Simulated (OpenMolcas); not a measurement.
# C3H7F (1-fluoropropane): a chain of runs

Aim: a single-point energy (HF/ANO-XS-VDZ), then the excited states (CIS(26,46)/ANO-XS-VDZ) of C3H7F (1-fluoropropane). 

The calculation is run with OpenMolcas 26.06.

## 1. The structure to begin with

C3H7F has 11 atoms, charge 0, and is taken as a singlet. As SMILES, `CCCF`. Geometry: relaxed at PBE0-D4/def2-TZVP. This is one conformer, not always the lowest.

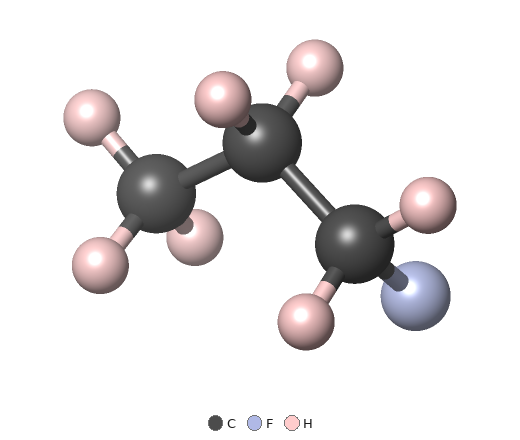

The structure, seen from a chosen angle (carbon dark grey, fluorine light blue, hydrogen pink).

## 2. A single-point energy at HF/ANO-XS-VDZ (DKH2) (run 1)

step1.input reads:

```
* C3H7F Hartree-Fock
>>> EXPORT MOLCAS_PRINT=2
&GATEWAY
Coord
11
bohr
C     -0.54732138     2.35350271    -0.29088554
C      0.89136492    -0.08482981    -0.76176750
C      0.01593039    -2.23739794     0.88463749
F     -2.49014881    -2.81436912     0.37715154
H     -2.56460402     2.09340081    -0.63290707
H      0.11837244     3.86365845    -1.52884513
H     -0.31458271     2.98894202     1.66188185
H      0.71492119    -0.65537592    -2.74242724
H      2.91301282     0.18755532    -0.40396675
H      0.13829016    -1.74589907     2.89224473
H      1.12476499    -3.94920635     0.54490253
Basis = ANO-XS-VDZ
Group = NoSym
&SEWARD
Relativistic = R02E00
&SCF
PrOrbitals = 1 2
```

Command:

```
$ export MOLCAS_MEM=1860
$ pymolcas step1.input > step1.log
```

The log of the run:

```text
--- Start Module: gateway ---
[...]
--- Stop Module: gateway /rc=_RC_ALL_IS_WELL_ ---
--- Start Module: seward ---
[...]
      Basis functions           50
--- Stop Module: seward /rc=_RC_ALL_IS_WELL_ ---
--- Start Module: scf ---
[...]
       Convergence after  10 Iterations
[...]
::    Total SCF energy                               -217.1691664750
[...]
      Total spin, S                                     0.0000000000
[...]
      Total electronic charge=   34.000000
      Total            charge=   -0.000000
[...]
      Dipole Moment (debye):
      Origin of the operator (angstrom)=   -0.3483   -0.4288    0.0421
                   X=  2.2292E+00               Y=  7.0235E-01               Z=  2.6023E-01           Total=  2.3517E+00
      Quadrupole Moment (debye*angstrom):
[...]
--- Stop Module: scf /rc=_RC_ALL_IS_WELL_ ---
[...]
```

It took 1.9 s on 1 thread of Arm Neoverse V2, shared host; peak memory 0.38 GiB.

## 3. The vertical excitations at CIS(26,46)/ANO-XS-VDZ (DKH2) (run 2)

step2.input reads:

```
&GATEWAY
 COORD
 11
 bohr
 C     -0.54732138     2.35350271    -0.29088554
 C      0.89136492    -0.08482981    -0.76176750
 C      0.01593039    -2.23739794     0.88463749
 F     -2.49014881    -2.81436912     0.37715154
 H     -2.56460402     2.09340081    -0.63290707
 H      0.11837244     3.86365845    -1.52884513
 H     -0.31458271     2.98894202     1.66188185
 H      0.71492119    -0.65537592    -2.74242724
 H      2.91301282     0.18755532    -0.40396675
 H      0.13829016    -1.74589907     2.89224473
 H      1.12476499    -3.94920635     0.54490253
 BASIS=ANO-XS-VDZ
 GROUP=NoSym

&SEWARD
 RELATIVISTIC=R02E00

&RASSCF
 FILEORB=$CurrDir/step1.ScfOrb
 SPIN=1
 NACTEL=26 1 1
 INACTIVE=4
 RAS1=13
 RAS2=0
 RAS3=33
 CIROOT=8 8 1
 ORBLISTING=Few
 ORBAPPEAR=Compact
 CIONLY
```

Command:

```
$ export MOLCAS_MEM=1860
$ pymolcas step2.input > step2.log
```

The log of the run, shortened:

```text
[...]
      Basis functions           50
[...]
      Number of active orbitals                 46
[...]
      Spin quantum number                      0.0
[...]
      Active orbitals                           46
[...]
      Number of CSFs                           430
[...]
      Number of root(s) required                 8
[...]
      Natural orbitals and occupation numbers for root  1
      sym 1:   2.000000   2.000000   2.000000   2.000000   2.000000   2.000000   2.000000   2.000000   2.000000   2.000000
               2.000000   2.000000   2.000000  -0.000000  -0.000000  -0.000000  -0.000000  -0.000000  -0.000000  -0.000000
              -0.000000  -0.000000  -0.000000  -0.000000  -0.000000  -0.000000  -0.000000  -0.000000  -0.000000  -0.000000
              -0.000000  -0.000000  -0.000000  -0.000000  -0.000000  -0.000000  -0.000000  -0.000000  -0.000000  -0.000000
[...]
      Natural orbitals and occupation numbers for root  2
      sym 1:   1.999993   1.999937   1.999979   1.999675   1.999862   1.999842   1.992832   1.999435   1.997395   1.907518
               1.999189   1.984494   1.119848   0.880152   0.015506   0.000811   0.092482   0.002605   0.007168   0.000158
               0.000000  -0.000000   0.000565   0.000063   0.000138   0.000325  -0.000000   0.000021  -0.000000  -0.000000
              -0.000000  -0.000000  -0.000000   0.000000  -0.000000  -0.000000  -0.000000  -0.000000  -0.000000  -0.000000
[...]
      Natural orbitals and occupation numbers for root  5
      sym 1:   1.999997   1.999841   1.999947   1.999057   1.997179   1.999688   1.999985   1.987227   1.996669   1.963322
               1.272367   1.789266   1.995455   0.727633   0.210734   0.004545   0.012773   0.036678   0.000000   0.002821
               0.000943   0.000000   0.003331   0.000053   0.000000  -0.000000   0.000312  -0.000000   0.000159   0.000015
               0.000000  -0.000000  -0.000000   0.000000  -0.000000   0.000000   0.000000   0.000000   0.000000  -0.000000
[...]
::    RASSCF root number  1 Total energy:   -217.16916648
::    RASSCF root number  2 Total energy:   -216.72384796
[...]
::    RASSCF root number  5 Total energy:   -216.70419107
::    RASSCF root number  6 Total energy:   -216.70054839
::    RASSCF root number  7 Total energy:   -216.68046904
::    RASSCF root number  8 Total energy:   -216.66778187
[...]
      Total electronic charge=   34.000000
      Total            charge=   -0.000000
[...]
```

Wall time 10 s (1 thread of Arm Neoverse V2, shared host); peak memory 0.38 GiB.

The roots found:

| excited state | energy (eV) |
| --- | --- |
| 1 | 12.118 |
| 2 | 12.138 |
| 3 | 12.400 |
| 4 | 12.653 |
| 5 | 12.752 |
| 6 | 13.298 |
| 7 | 13.643 |

## 4. What came out

| quantity | value |
| --- | --- |
| run 1, HF/ANO-XS-VDZ: total energy | -217.16917 Eh |
| run 1, HF/ANO-XS-VDZ: dipole moment | 2.35 D |
| run 1, HF/ANO-XS-VDZ: HOMO energy | -13.15 eV |
| run 1, HF/ANO-XS-VDZ: LUMO energy | 5.67 eV |
| run 1, HF/ANO-XS-VDZ: HOMO–LUMO gap | 18.82 eV |
| run 2, CIS(26,46)/ANO-XS-VDZ: ground-state or mean-field energy | -217.16917 Eh |
| run 2, CIS(26,46)/ANO-XS-VDZ: dipole moment (CI density) | 2.35 D |
| run 2, CIS(26,46)/ANO-XS-VDZ: lowest excitation energy within this active space | 12.12 eV |

In words: Mulliken charges (run 1, HF/ANO-XS-VDZ) run from -0.48 on C1 to +0.19 on H5. The basis has no diffuse functions, so Rydberg states are missing or pushed up, and the true lowest state may lie lower.
